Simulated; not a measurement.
**YAl2Ge2: a short molecular-dynamics run**

Aim: set YAl2Ge2 (an amorphous cell, 5 atoms, not relaxed) in motion for 20 steps of 2 fs under a Langevin thermostat at 300 K, and see how temperature, energy and positions respond.

Program: an electronic-structure code. Level of theory: DFT PBE, plane waves, PAW, scalar-relativistic, no spin polarisation. These are calculated values, not measurements.

### Step 1. The structure to begin with

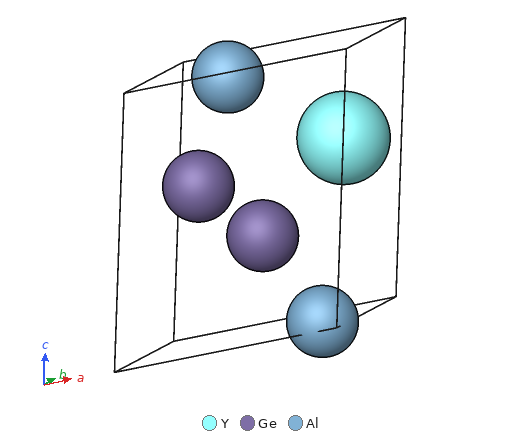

The starting structure, seen slightly off an axis (yttrium light teal, germanium purple, aluminium light blue). Each atom of the cell is drawn once.

Coordinates:

```
CELL_PARAMETERS angstrom
4.73434 -0.06618 1.10052
-0.47409 4.29311 -0.50311
0.00169 1.32500 5.25831
ATOMIC_POSITIONS crystal
Y 0.80317 0.65716 0.61323
Ge 0.40582 0.83185 0.30657
Ge 0.25997 0.25332 0.57169
Al 0.87483 0.13030 0.00317
Al 0.24171 0.76119 0.90939
```

### Step 2. Dynamics

Contents of input.yaml:

```yaml
crystal:
  lattice:
    - [4.734343, -0.066184, 1.100517]
    - [-0.474093, 4.293109, -0.50311]
    - [0.001691, 1.324999, 5.25831]
  atoms:
    - { symbol: "Y", position: [0.803165, 0.657158, 0.613233] }
    - { symbol: Ge, position: [0.405819, 0.831848, 0.306574] }
    - { symbol: Ge, position: [0.259974, 0.253324, 0.571689] }
    - { symbol: Al, position: [0.874826, 0.130296, 0.003169] }
    - { symbol: Al, position: [0.241705, 0.76119, 0.909393] }
kpoints:
  mp_grid: { grid: [3, 4, 3] }
magnetization:
  spin_polarized: false
scf:
  occupations: { method: gaussian, width: 0.1 }
hamiltonian:
  pseudopotentials: { kind: paw }
  xc: pbe
basis:
  ecutwfc: 420
md:
  timestep: 2.0
  n_steps: 20
  ensemble: nvt_langevin
  temperature: 300.0
  initial_velocities: maxwell_boltzmann
  seed: 42897
```

Started as:

```
> dft run input.yaml --threads 2 --pin off --max-ram 2560MiB --backend cpu --events-out ev --progress --plain --runs-dir out
```

Log, shortened:

```text
Warning: md: disabling space-group detection — thermal motion breaks the input geometry's symmetry, so no spatial operation reduces the k-mesh or symmetrises the density; time reversal is kept, so that k and −k are solved as one point where they differ and the mesh holds both, and exact [...]
Warning: RAYON_NUM_THREADS=2 ignored (pool sized by the plan → 2); use --threads N
[...]
Pseudopotentials: kind: paw
Pseudopotential: Y, paw, valence charge 11, recommended cutoff 420 eV (normal), Y.paw
Pseudopotential: Ge, paw, valence charge 14, recommended cutoff 420 eV (normal), Ge.paw
Pseudopotential: Al, paw, valence charge 3, recommended cutoff 420 eV (normal), Al.paw
Functional definition: PBE
[...]
Crystal: 5 atoms, lattice volume = 109.167 Å³
Basis set: ecut = 420 eV, 2127 PW (Γ), exchange–correlation on 72×60×80 points (8 copies of the dense FFT grid, shifted against one another)
Bands: 28, of which v1, the nominal top of the filled ones, is band 23 counted from 1 (22 counted from 0)
Symmetry: 1 space group operations
k-points: 19 of 36 (time reversal used)
[...]
SCF iter   1: F=—  HF=-13513.509302 eV  |F-HF|=—  |Δ(HF+E_count)|=         —  Δρ=3.02e-3  dr2=1.91e-2  ethr=1.77e-3  ⟨swp⟩=5.9  Hψ=2239  notcnv=0
[...]
md step     0: t =     0.00 fs  T =   240.0 K  F+E_penalty+E_count = -13513.50622972 eV  E_kin = 0.155112 eV  (9 SCF iters)
[...]
md step     6: t =    12.00 fs  T =   312.5 K  F+E_penalty+E_count = -13513.52298103 eV  E_kin = 0.201939 eV  (5 SCF iters)
[...]
md step     7: t =    14.00 fs  T =   286.5 K  F+E_penalty+E_count = -13513.52779589 eV  E_kin = 0.185195 eV  (5 SCF iters)
SCF iter   1: F=—  HF=-13513.533542 eV  |F-HF|=—  |Δ(HF+E_count)|=         —  Δρ=9.98e-5  dr2=2.16e-5  ethr=1.06e-7  ⟨swp⟩=3.8  Hψ=1748  notcnv=0  defer=15
```

### Step 3. More of the same log

Output, continued, shortened:

```text
[...]
SCF iter   2: F=—  HF=-13513.533539 eV  |F-HF|=—  |Δ(HF+E_count)|=   3.48e-6  Δρ=4.35e-5  dr2=2.25e-6  ethr=4.79e-8  ⟨swp⟩=1.5  Hψ=693  notcnv=0  defer=15
[...]
md step     8: t =    16.00 fs  T =   337.8 K  F+E_penalty+E_count = -13513.53353830 eV  E_kin = 0.218330 eV  (6 SCF iters)
[...]
md step    11: t =    22.00 fs  T =   290.5 K  F+E_penalty+E_count = -13513.53920829 eV  E_kin = 0.187753 eV  (5 SCF iters)
[...]
md step    14: t =    28.00 fs  T =   349.6 K  F+E_penalty+E_count = -13513.53963610 eV  E_kin = 0.225960 eV  (5 SCF iters)
[...]
md step    17: t =    34.00 fs  T =   357.1 K  F+E_penalty+E_count = -13513.54171829 eV  E_kin = 0.230823 eV  (4 SCF iters)
[...]
md step    19: t =    38.00 fs  T =   276.0 K  F+E_penalty+E_count = -13513.54216674 eV  E_kin = 0.178375 eV  (5 SCF iters)
[...]
md step    20: t =    40.00 fs  T =   249.0 K  F+E_penalty+E_count = -13513.54774022 eV  E_kin = 0.160899 eV  (7 SCF iters)
SCF converged after 7 iterations
Free energy (F): -13513.547740 eV
[...]
E sigma→0 (E₀):  -13513.538969 eV
Entropy (-TS):   -0.017542 eV (-3.508 meV/atom)
Fermi energy:    8.723664 eV
[...]
--- Forces (eV/Å), atoms counted from 1 ---
  atom   1  Y      0.79516152     0.23728802    -0.47017980
  atom   2  Ge    -0.06665301     0.19364418     0.29216480
  atom   3  Ge    -0.15822361    -0.10992827     0.49393043
  atom   4  Al     0.60756726    -0.10294325     0.12719082
  atom   5  Al    -1.17785259    -0.21806622    -0.44310893
[...]
--- MD trajectory: 20 steps, t = 0.0 → 40.0 fs ---
  final state: T = 249.0 K   F+E_penalty+E_count = -13513.54774022 eV   E_kin = 0.160899 eV
```

It took 22 s on 2 threads of an x86-64 CPU, shared host; peak memory 0.45 GiB.

### Step 4. Frames and traces

Every step; energies are changes from step 0; msd is the mean square displacement from the start, the centre of mass held:

| time (fs) | T (K) | potential energy change (meV/atom) | msd Al (Å²) | msd Y (Å²) | msd Ge (Å²) |
| --- | --- | --- | --- | --- | --- |
| 0.0 | 240 | 0.0 | 0.000 | 0.000 | 0.000 |
| 2.0 | 252 | -0.6 | 0.000 | 0.000 | 0.000 |
| 4.0 | 223 | -1.2 | 0.001 | 0.000 | 0.000 |
| 6.0 | 202 | -1.8 | 0.001 | 0.000 | 0.000 |
| 8.0 | 217 | -2.2 | 0.002 | 0.000 | 0.000 |
| 10.0 | 223 | -2.6 | 0.003 | 0.000 | 0.001 |
| 12.0 | 312 | -3.4 | 0.004 | 0.001 | 0.001 |
| 14.0 | 287 | -4.3 | 0.006 | 0.001 | 0.001 |
| 16.0 | 338 | -5.5 | 0.008 | 0.001 | 0.001 |
| 18.0 | 339 | -6.5 | 0.010 | 0.001 | 0.002 |
| 20.0 | 318 | -6.8 | 0.013 | 0.001 | 0.002 |
| 22.0 | 291 | -6.6 | 0.015 | 0.002 | 0.002 |
| 24.0 | 305 | -6.4 | 0.018 | 0.002 | 0.003 |
| 26.0 | 353 | -6.5 | 0.022 | 0.003 | 0.003 |
| 28.0 | 350 | -6.7 | 0.026 | 0.003 | 0.003 |
| 30.0 | 328 | -6.9 | 0.030 | 0.004 | 0.004 |
| 32.0 | 334 | -7.1 | 0.034 | 0.004 | 0.004 |
| 34.0 | 357 | -7.1 | 0.038 | 0.005 | 0.004 |
| 36.0 | 307 | -6.9 | 0.043 | 0.006 | 0.005 |
| 38.0 | 276 | -7.2 | 0.047 | 0.006 | 0.005 |
| 40.0 | 249 | -8.3 | 0.051 | 0.007 | 0.006 |

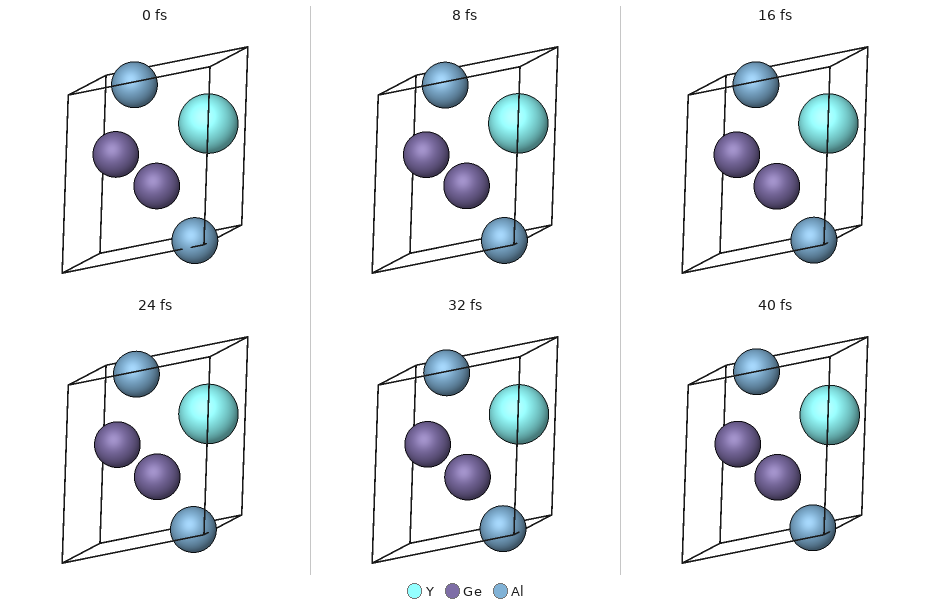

Six frames of the run, seen slightly off an axis. Each atom of the cell is drawn once. Atoms are followed across the cell's faces.

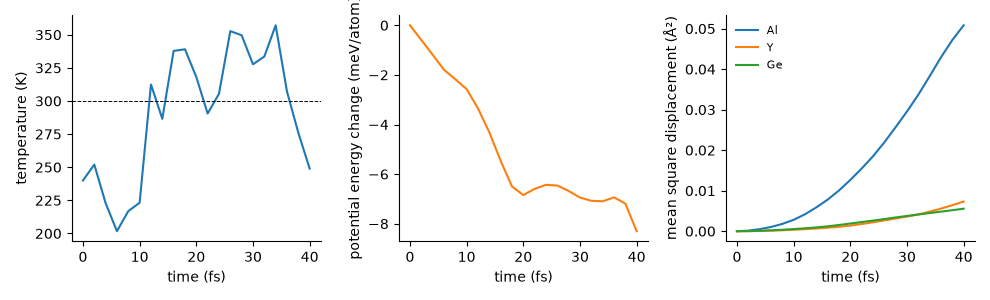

Traces against time; each panel has its own scale. The dashed line is the set temperature.

### Step 5. Snapshots as a file

Extended XYZ, with forces in eV/Å:

```xyz
5
Lattice="4.734 -0.066 1.101 -0.474 4.293 -0.503 0.002 1.325 5.258" Properties=species:S:1:pos:R:3:forces:R:3 pbc="T T T" time_fs=4.0 T=223 dE=-0.0059
Y     3.489    3.587    3.780    0.079    0.074   -0.828
Ge    1.529    3.940    1.644    0.057   -0.070   -0.588
Ge    1.119    1.826    3.160    0.008    0.182   -0.039
Al    4.063    0.528    0.912   -0.226    0.260    0.534
Al    0.798    4.453    4.657    0.082   -0.447    0.921
5
Lattice="4.734 -0.066 1.101 -0.474 4.293 -0.503 0.002 1.325 5.258" Properties=species:S:1:pos:R:3:forces:R:3 pbc="T T T" time_fs=10.0 T=223 dE=-0.0129
Y     3.486    3.598    3.779    0.249    0.097   -0.834
Ge    1.534    3.928    1.648    0.017   -0.049   -0.608
Ge    1.132    1.824    3.157   -0.048    0.129    0.045
Al    4.042    0.557    0.904   -0.055    0.108    0.515
Al    0.820    4.441    4.658   -0.163   -0.286    0.882
5
Lattice="4.734 -0.066 1.101 -0.474 4.293 -0.503 0.002 1.325 5.258" Properties=species:S:1:pos:R:3:forces:R:3 pbc="T T T" time_fs=16.0 T=338 dE=-0.0273
Y     3.483    3.606    3.773    0.465    0.154   -0.805
Ge    1.546    3.914    1.641   -0.057   -0.002   -0.464
Ge    1.148    1.823    3.157   -0.109    0.034    0.145
Al    4.014    0.590    0.904    0.160    0.000    0.445
Al    0.843    4.432    4.673   -0.459   -0.186    0.680
5
Lattice="4.734 -0.066 1.101 -0.474 4.293 -0.503 0.002 1.325 5.258" Properties=species:S:1:pos:R:3:forces:R:3 pbc="T T T" time_fs=20.0 T=318 dE=-0.0342
Y     3.482    3.610    3.766    0.609    0.190   -0.760
Ge    1.557    3.903    1.634   -0.116    0.035   -0.349
Ge    1.157    1.822    3.159   -0.143   -0.038    0.210
Al    3.997    0.612    0.908    0.290   -0.041    0.382
Al    0.854    4.423    4.687   -0.640   -0.146    0.516
5
Lattice="4.734 -0.066 1.101 -0.474 4.293 -0.503 0.002 1.325 5.258" Properties=species:S:1:pos:R:3:forces:R:3 pbc="T T T" time_fs=24.0 T=305 dE=-0.0322
Y     3.481    3.617    3.758    0.751    0.204   -0.712
Ge    1.566    3.894    1.631   -0.164    0.060   -0.272
Ge    1.165    1.820    3.162   -0.171   -0.086    0.266
Al    3.983    0.632    0.912    0.388   -0.074    0.326
Al    0.869    4.411    4.698   -0.804   -0.104    0.393
5
Lattice="4.734 -0.066 1.101 -0.474 4.293 -0.503 0.002 1.325 5.258" Properties=species:S:1:pos:R:3:forces:R:3 pbc="T T T" time_fs=30.0 T=328 dE=-0.0347
Y     3.488    3.629    3.744    0.844    0.228   -0.631
Ge    1.577    3.884    1.626   -0.168    0.114   -0.033
Ge    1.176    1.816    3.171   -0.177   -0.127    0.357
Al    3.962    0.663    0.923    0.512   -0.089    0.243
Al    0.884    4.397    4.732   -1.010   -0.126    0.064
5
Lattice="4.734 -0.066 1.101 -0.474 4.293 -0.503 0.002 1.325 5.258" Properties=species:S:1:pos:R:3:forces:R:3 pbc="T T T" time_fs=36.0 T=307 dE=-0.0347
Y     3.499    3.639    3.728    0.847    0.243   -0.530
Ge    1.585    3.876    1.625   -0.122    0.167    0.185
Ge    1.185    1.808    3.179   -0.173   -0.131    0.450
Al    3.943    0.693    0.936    0.589   -0.099    0.168
Al    0.893    4.384    4.769   -1.142   -0.180   -0.273
5
Lattice="4.734 -0.066 1.101 -0.474 4.293 -0.503 0.002 1.325 5.258" Properties=species:S:1:pos:R:3:forces:R:3 pbc="T T T" time_fs=40.0 T=249 dE=-0.0415
Y     3.508    3.646    3.716    0.795    0.237   -0.470
Ge    1.587    3.871    1.621   -0.067    0.194    0.292
Ge    1.189    1.803    3.184   -0.158   -0.110    0.494
Al    3.936    0.709    0.945    0.608   -0.103    0.127
Al    0.893    4.374    4.786   -1.178   -0.218   -0.443
```

### Step 6. Results

```
                                    quantity                           value
                                      length                20 steps of 2 fs
            temperature, first and last step                   240 and 249 K
                    temperature, second half   mean 315 K, from 249 to 357 K
               potential energy, second half      -7 meV/atom from the start
       mean square displacement, second half  Al 0.031, Y 0.004, Ge 0.004 Å²
bonds among non-metal atoms formed or broken                               0
```

Against a set 300 K the second half averages 315 K with a spread of 32 K (in equilibrium 5 atoms would scatter by about 110 K, over a far longer run). Over the second half Al atoms stand 0.2 Å (root mean square) from where they began, and the farthest move is 0.3 Å. Averages from a run of 40 fs with 5 atoms are rough.
